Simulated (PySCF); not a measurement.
C4H11F2NSi

```tsv
atom	x (Å)	y (Å)	z (Å)
C	-1.6806	0.6459	0.1471
C	-0.8125	-0.6028	0.2553
C	-1.1065	-1.5222	-0.9059
F	-0.6242	-1.0280	-2.0774
F	-0.5022	-2.7299	-0.7455
Si	1.0639	-0.1957	0.3484
C	1.5653	1.1379	-0.8993
N	1.2217	0.5140	1.9161
H	-1.4511	1.3251	0.9627
H	-2.7403	0.3943	0.1908
H	-1.4879	1.1562	-0.7933
H	-1.1034	-1.1589	1.1505
H	-2.1815	-1.7160	-1.0602
H	1.8175	-1.4367	0.1116
H	1.1254	2.0995	-0.6535
H	1.2571	0.8736	-1.9049
H	2.6433	1.2616	-0.9088
H	2.0807	0.9906	2.1356
H	0.9057	0.0005	2.7233
```

Geometry: GFN2-xTB.

All numbers below come from PBE0/pcSseg-1, SCF density, gas phase, non-relativistic (PySCF 2.14.0).

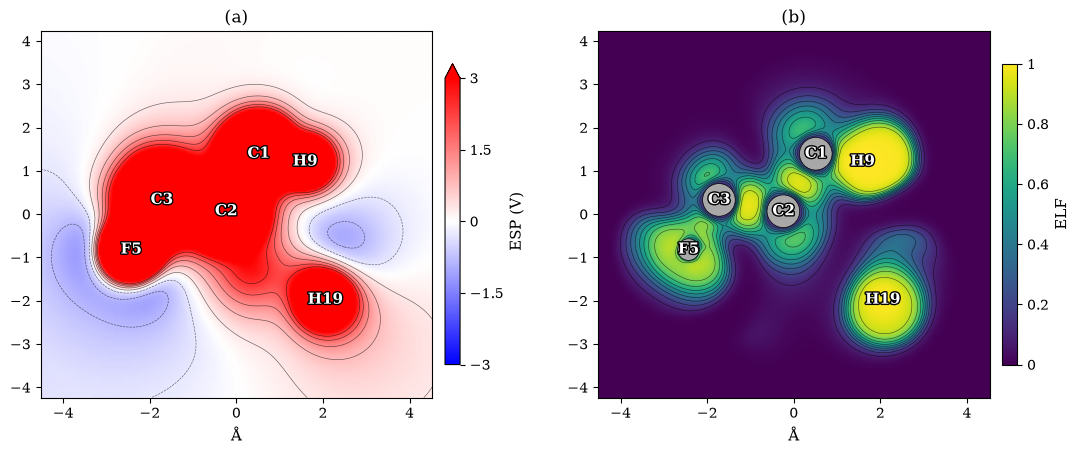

Figure 1. (a) electrostatic potential; (b) electron localisation function on the plane of atoms C1, C2 and C3. Grey discs cover the atomic cores in the ELF map.

**Describe what can be read from this map.**

The plane passes through C, F and H nuclei. C–F (1.36 Å): the ELF peaks at about 0.85 between the atoms (a shared but strongly polarised pair). C–C (1.51 Å): the ELF peaks at about 0.95 between the atoms: localised, covalent bonding. C–H (1.09 Å): the ELF climbs to about 1 towards the hydrogen, as it does in any bond to H (an ordinary covalent bond to hydrogen). The ELF also peaks beside F5, away from the bonds: lone-pair regions. In this plane, outside the dense part of the molecule, the potential is most negative (−1.1 V) near F5.

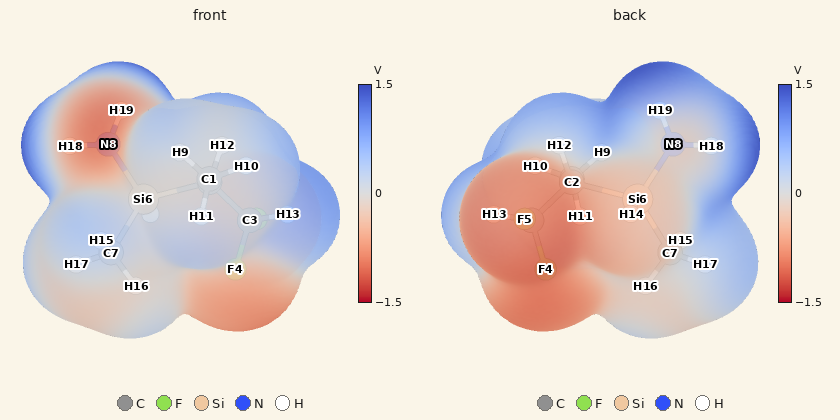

Figure 2. The molecular electrostatic potential painted on the density surface at 0.001 e/bohr³, seen from the front and from behind; red is negative and blue positive.

**Which sites attract a positive test charge, and which a negative one?**

A positive charge is drawn to the negative regions and a negative charge to the positive ones. The most negative region (about −1.0 V) lies over F5, the most positive (about +1.3 V) over H18 and H19.

**What dipole moment does the calculation give?**

Its dipole moment is 2.46 D.

Run time: the PBE0/pcSseg-1 NMR shielding run behind this (19 atoms in its input) took 3.3 min of wall time on one thread of Intel Xeon at 2.5 GHz, with a peak memory of 0.88 GiB. The host was shared with other jobs, which can slow a run.
